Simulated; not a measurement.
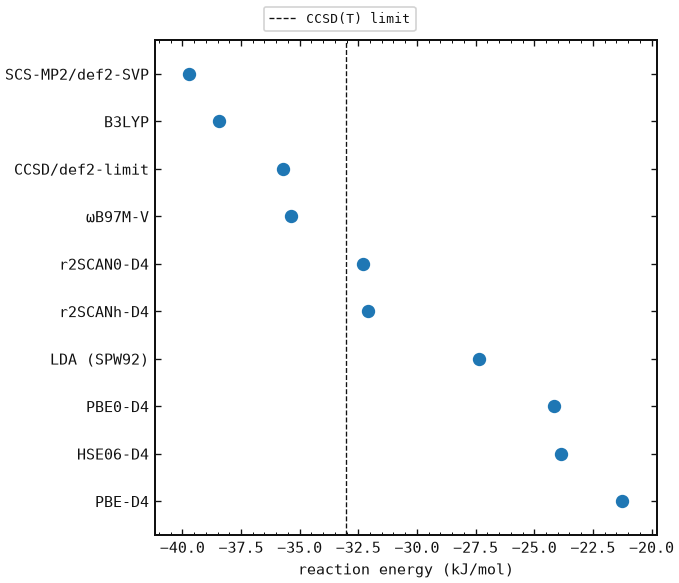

Electronic reaction energy of CH₆S₂Si (SC[SiH2]S) + CH₄O (CO) → C₂H₈OSSi (CO[SiH2]CS) + H₂S (S) (SMILES in brackets) at several levels (functionals in def2-TZVPP unless a basis is named), isolated molecules at PBE0-D4 triple-zeta geometries, minima by their frequencies, no zero-point or thermal terms. The line is frozen-core CCSD(T) at the basis limit (MP2 extrapolated from triple and quadruple zeta, plus CCSD(T) less MP2 in a smaller set). No dispersion term is added to B3LYP. The distance of SCS-MP2/def2-SVP to the limit includes basis error. The limit lies 4.3 kJ/mol from CCSD(T)/def2-TZVPP, so the line itself is uncertain by a part of that.

Which level comes closest to the line (CCSD(T) limit), and which misses most?

Closest r2SCAN0-D4 (−32.3 kJ/mol), against −33.0 kJ/mol; farthest PBE-D4 (−21.2 kJ/mol).

Give the values.

```tsv
level	kJ/mol	less CCSD(T) limit
SCS-MP2/def2-SVP	−39.7	−6.7
B3LYP	−38.4	−5.4
CCSD/def2-limit	−35.7	−2.7
ωB97M-V	−35.4	−2.4
r2SCAN0-D4	−32.3	0.7
r2SCANh-D4	−32.1	0.9
LDA (SPW92)	−27.4	5.6
PBE0-D4	−24.2	8.9
HSE06-D4	−23.8	9.2
PBE-D4	−21.2	11.8
CCSD(T) limit	−33.0	0.0
```

Caveats: one conformer of each flexible molecule.
